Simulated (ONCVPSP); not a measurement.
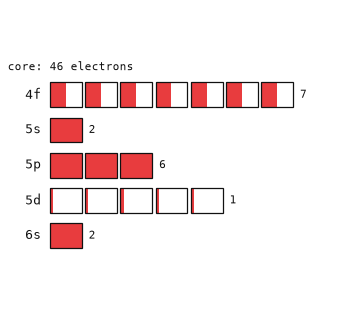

Figure 1. The valence shells of the reference configuration: a box for each of the 2l + 1 orbitals, shaded by the share of the shell that is filled, with the electron count at the right.

# Run report: Gd, pseudopotential generation

Gadolinium (Gd, Z = 64), core [Kr] 4d10, reference valence 4f7 5s2 5p6 5d1 6s2, valence charge 18. Level asked for: ONCV potential, PBE, scalar-relativistic, made with ONCVPSP 4.0.1.

### Input file
```
# ATOM AND REFERENCE CONFIGURATION
# atsym  z   nc   nv     iexc    psfile
  Gd 64.00    9    5        4      upf
#
#   n    l    f
    1    0    2.00
    2    0    2.00
    2    1    6.00
    3    0    2.00
    3    1    6.00
    3    2   10.00
    4    0    2.00
    4    1    6.00
    4    2   10.00
    4    3    7.00
    5    0    2.00
    5    1    6.00
    5    2    1.00
    6    0    2.00
#
# PSEUDOPOTENTIAL AND OPTIMIZATION
# lmax
    3
#
#   l,   rc,      ep,       ncon, nbas, qcut
    0    0.65    0.00    3    6   15.40
    1    2.45    0.00    4    9    5.80
    2    3.50    0.00    3    8    5.30
    3    0.80    0.00    5   10   21.90
#
# LOCAL POTENTIAL
# lloc, lpopt,  rc(5),   dvloc0
    4    5    0.45    0.00
#
# VANDERBILT-KLEINMAN-BYLANDER PROJECTORs
# l, nproj, debl
    0    2    4.00
    1    1    2.50
    2    3    1.00
    3    2    1.90
#
# MODEL CORE CHARGE
# icmod, fcfact, rcfact
    1    0.15    0.00
#
# LOG DERIVATIVE ANALYSIS
# epsh1, epsh2, depsh
   -3.00    5.00    0.02
#
# OUTPUT GRID
# rlmax, drl
    6.00    0.01
#
# TEST CONFIGURATIONS
# ncnf
    4
# nvcnf
#   n    l    f
    5
    4    3    7.00
    5    0    2.00
    5    1    6.00
    5    2    1.00
    6    0    1.00
#
    5
    4    3    7.00
    5    0    2.00
    5    1    6.00
    5    2    1.00
    6    0    0.00
#
    5
    4    3    7.00
    5    0    2.00
    5    1    6.00
    5    2    0.00
    6    0    0.00
#
    5
    4    3    8.00
    5    0    2.00
    5    1    6.00
    5    2    0.00
    6    0    2.00
#
```

Launched with:
```bash
oncvpsp.x < Gd.dat > Gd.out
```

### The program's output (extracts)
```
ONCVPSP  (Optimized Norm-Conservinng Vanderbilt PSeudopotential)
scalar-relativistic version 4.0.1

#   n    l    f        energy (Ha)
    1    0    2.00    -1.8413233E+03
    2    0    2.00    -3.0402608E+02
    2    1    6.00    -2.7053147E+02
    3    0    2.00    -6.7400484E+01
    3    1    6.00    -5.7025972E+01
    3    2   10.00    -4.3338484E+01
    4    0    2.00    -1.3576592E+01
    4    1    6.00    -1.0157242E+01
    4    2   10.00    -5.4285288E+00
    4    3    7.00    -3.1960196E-01
    5    0    2.00    -1.8279399E+00
    5    1    6.00    -1.0019534E+00
    5    2    1.00    -9.3085780E-02
    6    0    2.00    -1.5162985E-01

Reference configufation results
  iterations    33
  all-electron total energy (Ha)   -1.12711197D+04

Begin loop to  construct optimized pseudo wave functions
and semi-local pseudopoentials for all angular momenta
qroots: ERROR - failed to find nroot roots
```

### What the run reported

- outcome: ended with an error
- hardware: 1 CPU thread, shared host

### What went wrong

The generator stopped with the message “qroots: ERROR - failed to find nroot roots”. The 5s radius (0.650 bohr) lies inside the outermost all-electron node (0.654 bohr).

The ONCVPSP run behind this lasted 0.24 s of wall time on one thread (processor not recorded).
